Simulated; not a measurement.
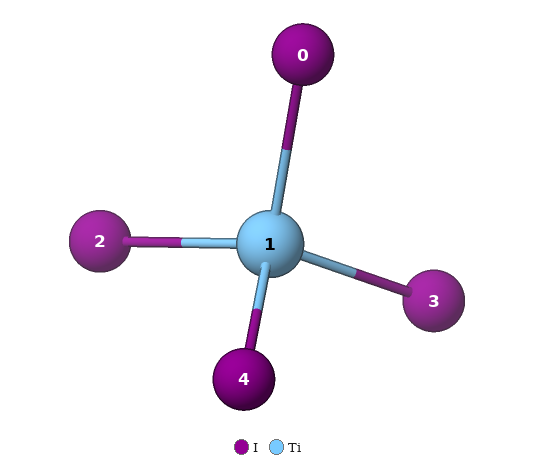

The structure as it stands in the input. Atoms are numbered from 0, in the order of the input.

Input:

```yaml
crystal:
  periodic: [false, false, false]
  atoms:
    - {symbol: I, position_ang: [-1.158637, -0.016524, 2.231728]}
    - {symbol: Ti, position_ang: [0.009984, -0.014740, -0.008280]}
    - {symbol: I, position_ang: [2.164590, -1.322786, 0.164926]}
    - {symbol: I, position_ang: [-1.487183, -1.083531, -1.740184]}
    - {symbol: I, position_ang: [0.521145, 2.363882, -0.689591]}
basis:
  gaussian: {orbitals: def2-SVP}
hamiltonian: {xc: {name: PBE}, dispersion: d3bjatm}
md: {timestep: 1 fs, n_steps: 20, ensemble: nvt_langevin, temperature: 500, initial_velocities: maxwell_boltzmann, friction: 0.01, seed: 209}
```

It was started with:

```sh
dft run in.yaml --threads 2 --pin off --events-out ev --progress --plain --max-ram 32768MiB --backend cpu
```

What the program printed (its end):

```
mean field -55515.15491956 eV, -2040.1443137703 hartree, gradient 2.4e-5 eV, S^2 0.000000; 0 other end points of the search recorded, 0 dependent functions left out
the calculation of the forces begins
reference -55515.15497538 eV, -2040.1443158215 hartree; 61, 61 occupied and 74, 74 virtual orbitals, 1644 factors
1644 factors; their error is unknown
mean field -55515.15491956 eV, -2040.1443137703 hartree, gradient 2.4e-5 eV, S^2 0.000000; 1 other end points of the search recorded, 0 dependent functions left out
the calculation of the forces begins
reference -55515.15497538 eV, -2040.1443158215 hartree; 61, 61 occupied and 74, 74 virtual orbitals, 1644 factors
md step    20: t =    20.00 fs  T =   534.1 K  F+E_penalty+E_count = -55515.50386492 eV  E_kin = 0.345193 eV  (22 SCF iters)
Total energy: -55515.50392073 eV, -2040.1571393269 hartree
Atom 0 at    -1.161369     0.042352     2.199807 Å, force    -0.306338     0.008230     0.545825 eV/Å
Atom 1 at    -0.028897     0.019246    -0.020138 Å, force     0.887834    -0.916765    -0.227632 eV/Å
Atom 2 at     2.178496    -1.404252     0.185872 Å, force    -0.583752     0.422811    -0.050535 eV/Å
Atom 3 at    -1.498309    -1.119054    -1.744194 Å, force    -0.111947    -0.013776    -0.094806 eV/Å
Atom 4 at     0.520427     2.359798    -0.703278 Å, force     0.114203     0.499499    -0.172852 eV/Å
Dipole moment:    -0.106850     0.097825     0.023080 e Å
```

Self-consistency was reached.

A run of the calculation behind this (5 atoms in its input) took 76 s on 2 threads of AMD EPYC 7R13. The host was shared with other jobs. The program was a development build.
